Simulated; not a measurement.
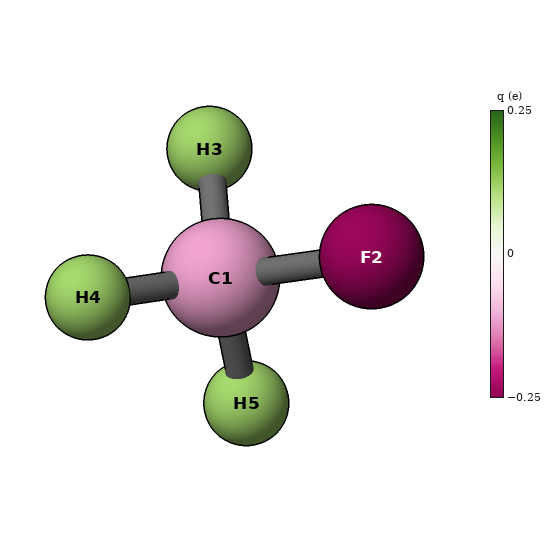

Atoms are coloured by their Mulliken charges. The computed structure is the end point of a PBE0-D4/def2-TZVP optimisation. No frequency run is at hand to confirm it as a minimum. Properties computed with RKS PBE0-D4/def2-TZVP.

List the Mulliken charges.

```tsv
atom	value (e)
C1	−0.12
F2	−0.24
H3	0.12
H4	0.12
H5	0.12
```

Mulliken values depend strongly on the basis set and can even reverse the polarity of a bond.

Run time: the PBE0-D4/def2-TZVP relaxation behind this (5 atoms in its input) needed 6 s on 2 threads (processor not recorded). The program was a development build.
